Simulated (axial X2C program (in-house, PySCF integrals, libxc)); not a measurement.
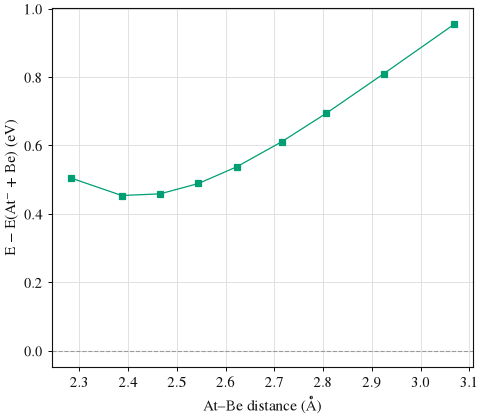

**Figure 1.** Energy at 9 bond lengths, for one set of occupations held fixed; the line joins the points. A polynomial of degree 6 through 8 points gives rₑ = 2.413 Å, ωₑ = 398.3 cm⁻¹, ωₑxₑ = 0.68 cm⁻¹ and Bₑ = 0.3351 cm⁻¹. The whole curve lies above At⁻ + Be, so the molecule isn't bound against them at this level.

Relativistic diatomic calculation for AtBe⁻

AtBe⁻, single determinant with Ω = 2 (not the lowest found). Computed at this level: PBE0, two-component X2C with atomic mean-field Coulomb and Gaunt terms, At dyall-acv3z, Be dyall-av3z (cores contracted) (axial X2C program (in-house, PySCF integrals, libxc)).

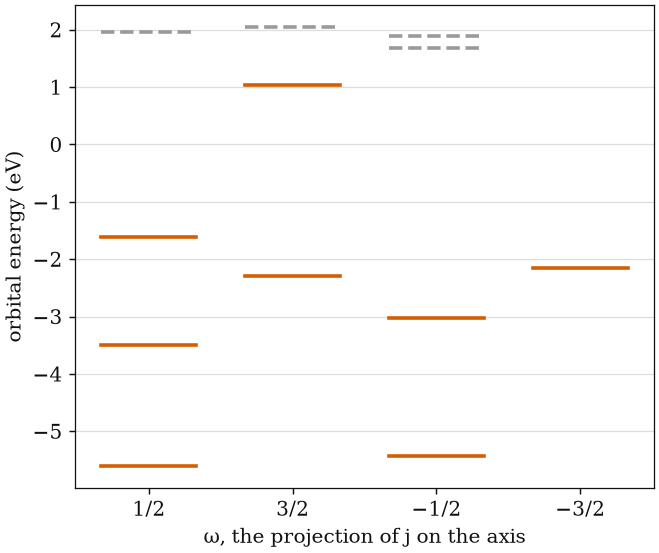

**Figure 2.** Orbital energies near the frontier at 2.62 Å, filled (solid) and empty (dashed). The highest filled spinor (3/2; 79 % Be p, 9 % At d) lies at 1.04 eV, the lowest empty one (−1/2; 59 % Be s, 15 % Be p) at 1.68 eV. A filled level above zero is held only by the finite basis .

Input and output of the run follow.

The input:
```
{"zs": [85, 4], "q": -1, "bas": ["dyall-acv3z", "dyall-av3z"], "levels": ["PBE0", "HF", "PBE50"], "cc": true, "r0": 2.49, "thr": -1.0, "nmax": 90, "npts": 10, "nst": 2, "ntry": 6}
```

The line is the task of a batch: nuclear charges, charge, bases, the levels to run, a first guess of the distance and further settings. This report covers PBE0 with spin-orbit coupling. The log is that of the reference distance 2.623 Å, started from orbitals converged before.

Launched within a batch (the task file carries these settings):
```bash
python <driver script> task.json out
```

Output:
```
two-component X2C + atomic mean field  PBE0
basis functions 234  fitting functions 1199  grid points 5081
iter        total energy     max residual
   1     -22899.425532834     9.34e-06
   2     -22899.425532835     8.30e-06
converged
one-electron -31378.69866186  Coulomb 8857.71841867  exact exchange -104.40926616  xc functional -319.65830933  nuclear repulsion 68.59330984  atomic mean-field constant -22.97102400
```

The points of the curve:

| R (Å) | E (hartree) | dipole (D; origin at the first atom, positive when the second is positive) | highest filled (eV) | lowest empty (eV) |
| --- | --- | --- | --- | --- |
| 2.282 | −22899.426732 | −10.84 | 1.02 | 1.55 |
| 2.387 | −22899.428622 | −10.28 | 1.05 | 1.64 |
| 2.466 | −22899.428442 | −9.85 | 1.06 | 1.68 |
| 2.544 | −22899.427329 | −9.45 | 1.05 | 1.69 |
| 2.623 | −22899.425533 | −9.11 | 1.04 | 1.68 |
| 2.715 | −22899.422855 | −8.76 | 1.00 | 1.64 |
| 2.807 | −22899.419786 | −8.47 | 0.95 | 1.57 |
| 2.925 | −22899.415530 | −8.16 | 0.89 | 1.46 |
| 3.069 | −22899.410227 | −7.86 | 0.79 | 1.32 |

Key numbers:

```
                 quantity                                                                 value
                  outcome                             converged; a filled level lies above zero
           bond length rₑ                                                               2.413 Å
                       ωₑ                                                            398.3 cm⁻¹
    energy at the minimum                                                  −22899.42869 hartree
depth below the fragments                                                              −0.45 eV
                 hardware  1 thread of Arm Neoverse V2, 24 GiB of memory available, shared host
                wall time                                                                 9.3 s
```

Notes:

The highest filled level (PBE0, up to 1.06 eV) lies above zero. That is common for anions, where the functional's self-interaction leaves the outer electrons unbound; only the finite basis holds them, so such levels depend on it. Limits: 9 of the 10 points asked for were kept.
